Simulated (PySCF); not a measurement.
# Run report: C$_{6}$H$_{12}$Si, NMR shielding calculation

- system: C$_{6}$H$_{12}$Si, SMILES C1CC1C1C[SiH2]C1
- method: GIAO PBE0/pcSseg-1 NMR shielding, non-relativistic, gas phase (PySCF 2.14.0)

The geometry comes from this level: GFN2-xTB, MD frame at 625 fs, 600 K. It belongs to a series of runs on one base structure; here: MD frame at 625 fs, 600 K. Figures and captions count atoms from 1; the log counts them from 0 in places.

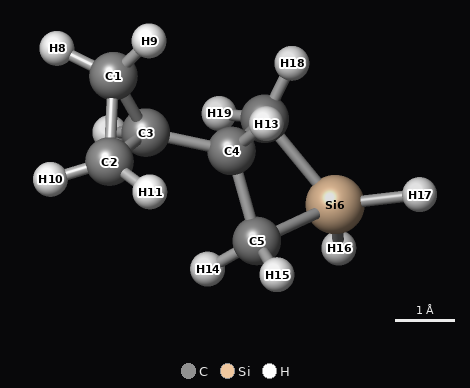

**Figure 1.** The input geometry (ball-and-stick view, seen at a tilt; atoms are numbered from 1 in the order of the input).

## Input
```
{"job": {"kind": "nmr", "xc": "PBE0", "basis": "pcSseg-1", "pop": false}, "charge": 0, "multiplicity": 1}
C      2.821800    -0.610700     0.800900
C      2.602600     0.665400     0.050800
C      1.490500    -0.384600     0.112400
C      0.137700    -0.026600     0.750500
C     -0.781700     1.107100     0.042100
Si    -2.405300     0.082600     0.630300
C     -0.977800    -1.185500     0.763700
H      3.528900    -1.315500     0.324600
H      2.973100    -0.540600     1.870800
H      3.249300     0.690500    -0.789100
H      2.326600     1.583500     0.507300
H      1.403500    -1.041800    -0.711900
H      0.364600     0.251600     1.819200
H     -0.658100     0.959800    -1.059700
H     -0.606300     2.213800     0.407500
H     -3.455800    -0.102300    -0.365500
H     -3.101400     0.553800     1.920000
H     -0.849000    -1.638200     1.756700
H     -0.807800    -1.838300    -0.032800
```

The first line tells a small driver script what to run in PySCF; the rest is the geometry in Å.

Launch command:
```bash
OMP_NUM_THREADS=1 python <driver script> task.json out
```

## Log
```
coarse grid: 15584 points
cycle   1  E = -524.7216616777  dE =  5.453e-01  |g| = 4.248e-01  |ddm| = 3.773e+00
cycle   2  E = -524.6968589709  dE =  2.480e-02  |g| = 5.247e-01  |ddm| = 9.293e-01
cycle   3  E = -524.7725685655  dE = -7.571e-02  |g| = 4.661e-02  |ddm| = 5.748e-01
cycle   4  E = -524.7729487287  dE = -3.802e-04  |g| = 2.950e-02  |ddm| = 7.926e-02
cycle   5  E = -524.7731686817  dE = -2.200e-04  |g| = 4.119e-03  |ddm| = 2.992e-02
cycle   6  E = -524.7731723987  dE = -3.717e-06  |g| = 9.941e-04  |ddm| = 4.122e-03
final grid: 143640 points
cycle   7  E = -524.8171066340  dE = -4.339e-05  |g| = 7.736e-03  |ddm| = 3.479e-02
cycle   8  E = -524.8170976897  dE =  8.944e-06  |g| = 9.635e-03  |ddm| = 1.682e-02
cycle   9  E = -524.8171226675  dE = -2.498e-05  |g| = 7.480e-04  |ddm| = 9.952e-03
cycle  10  E = -524.8171227912  dE = -1.237e-07  |g| = 2.812e-04  |ddm| = 1.036e-03
cycle  11  E = -524.8171228112  dE = -1.994e-08  |g| = 4.929e-05  |ddm| = 2.982e-04
cycle  12  E = -524.8171228117  dE = -5.250e-10  |g| = 1.425e-05  |ddm| = 6.522e-05
```

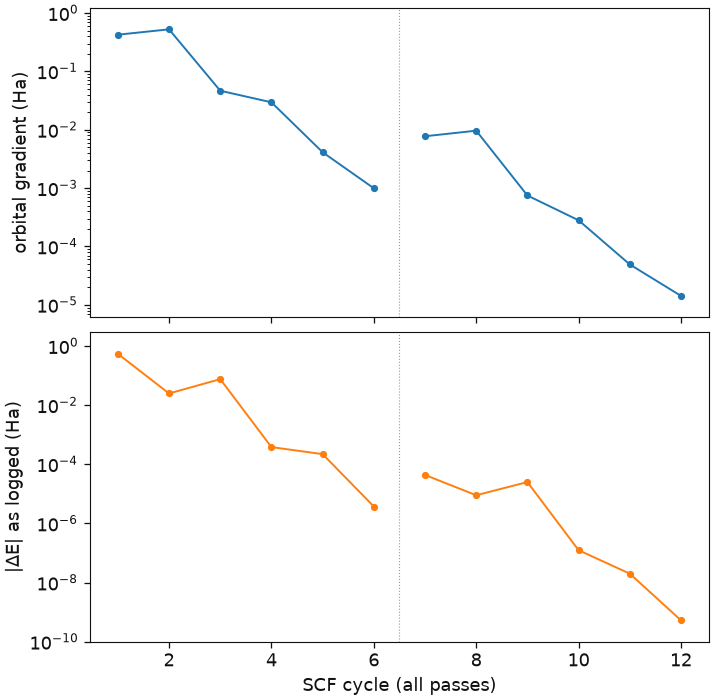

**Figure 2.** Convergence of the self-consistent field: orbital gradient and size of the energy change against the SCF cycle. The dotted line marks the change from a coarse to the final integration grid. The first 6 cycles use a coarse grid, the final grid takes over at cycle 7, and the field converges after 12 cycles in all.

```
converged SCF energy = -524.8171228117

GIAO shielding tensors (ppm)
atom      isotropic    diamagn.    paramagn.     s11        s22        s33       span
  0 C      172.429     254.445     -82.016    141.753    170.608    204.927     63.174
  1 C      186.239     251.557     -65.318    157.590    180.560    220.568     62.978
  2 C      164.314     242.697     -78.383    129.527    145.668    217.746     88.220
  3 C      134.767     248.529    -113.762    116.028    140.293    147.980     31.952
  4 C      144.131     250.832    -106.701    107.494    148.293    176.606     69.112
  5 Si     389.762     879.232    -489.470    335.344    409.558    424.384     89.039
  6 C      163.975     251.979     -88.004    128.914    165.876    197.134     68.221
  7 H       30.763      29.839       0.924     24.836     26.322     41.132     16.296
  8 H       30.743      31.444      -0.701     25.793     27.969     38.468     12.675
  9 H       31.705      31.204       0.502     25.076     27.412     42.627     17.551
 10 H       32.108      32.239      -0.131     25.999     30.261     40.064     14.066
 11 H       31.655      32.708      -1.053     24.230     31.060     39.675     15.445
 12 H       29.134      33.693      -4.559     25.227     29.971     32.205      6.978
 13 H       28.570      31.309      -2.739     25.463     28.446     31.802      6.338
 14 H       27.595      29.105      -1.510     23.158     25.904     33.722     10.564
 15 H       27.051      28.961      -1.910     23.756     24.801     32.597      8.841
 16 H       26.275      28.050      -1.775     23.602     24.426     30.797      7.196
 17 H       28.992      30.547      -1.556     24.439     27.241     35.295     10.856
 18 H       30.848      32.689      -1.841     26.810     30.606     35.126      8.317
```

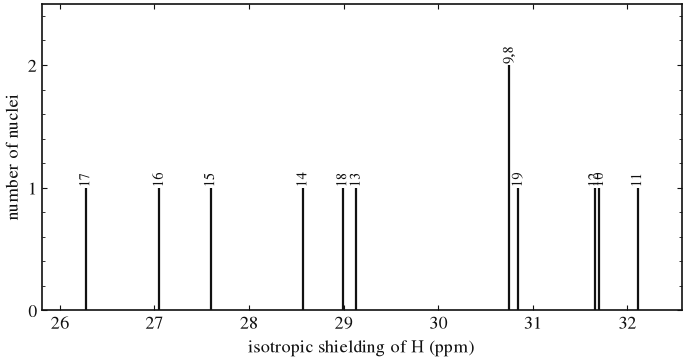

**Figure 3.** Isotropic shieldings of the hydrogen nuclei in this fixed geometry, labelled by atom number; shielding grows to the right, so chemical shift grows to the left. The least shielded is H17 (26.3 ppm), the most shielded H11 (32.1 ppm).

## Summary

```json
{"quantity": "outcome", "value": "converged"}
{"quantity": "total energy", "value": "−524.817123 hartree"}
{"quantity": "HOMO", "value": "−7.61 eV"}
{"quantity": "LUMO", "value": "0.29 eV"}
{"quantity": "dipole moment", "value": "0.43 D"}
{"quantity": "isotropic shielding, C", "value": "134.8 to 186.2 ppm"}
{"quantity": "isotropic shielding, Si", "value": "389.8 ppm"}
{"quantity": "isotropic shielding, H", "value": "26.3 to 32.1 ppm"}
{"quantity": "hardware", "value": "1 CPU thread, shared host"}
{"quantity": "wall time", "value": "68 s"}
{"quantity": "peak memory", "value": "0.89 GiB"}
```

Hardware: one thread of Intel Xeon at 2.5 GHz. The machine was shared with other jobs.
